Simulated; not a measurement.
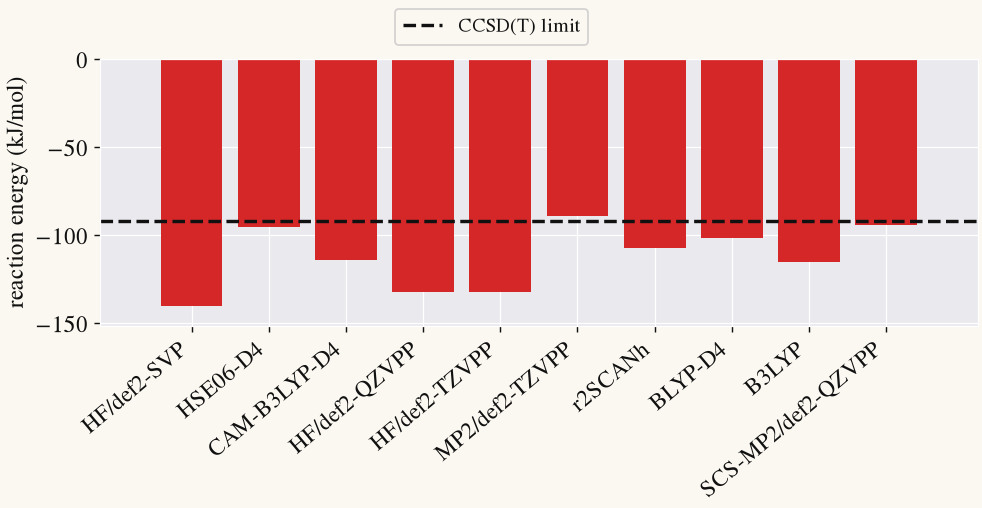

Electronic reaction energy of BNH₄TeO (NB(O)[TeH]) + HF (F) → BNH₃OF (NB(O)F) + H₂Te ([TeH2]) (SMILES in brackets) at several levels (functionals in def2-TZVPP unless a basis is named), isolated molecules at PBE0-D4 triple-zeta geometries, minima by their frequencies, no zero-point or thermal terms. The line is frozen-core CCSD(T) at the basis limit (MP2 extrapolated from triple and quadruple zeta, plus CCSD(T) less MP2 in a smaller set). No dispersion term is added to r2SCANh and B3LYP. The distance of HF/def2-SVP, MP2/def2-TZVPP and SCS-MP2/def2-QZVPP to the limit includes basis error. Core potentials past Kr. The limit lies 8.6 kJ/mol from CCSD(T)/def2-TZVPP, so the line itself is uncertain by a part of that.

> What do zero-point energy and temperature add?

Zero-point change −3.8 kJ/mol; at 298.15 K and 1 bar the CCSD(T) limit plus thermal terms gives an enthalpy of reaction of −98.0 and a free energy of −100.5 kJ/mol (harmonic PBE0-D4 modes, ideal gas).

> What range do the values span, the line included?

From −140.1 kJ/mol (HF/def2-SVP) to −89.2 kJ/mol (MP2/def2-TZVPP).

Known limits of this run: outer-core shells are correlated without core-valence functions, which makes the correlated values less sure; spin-orbit coupling is left out, and with Te it can shift these values.
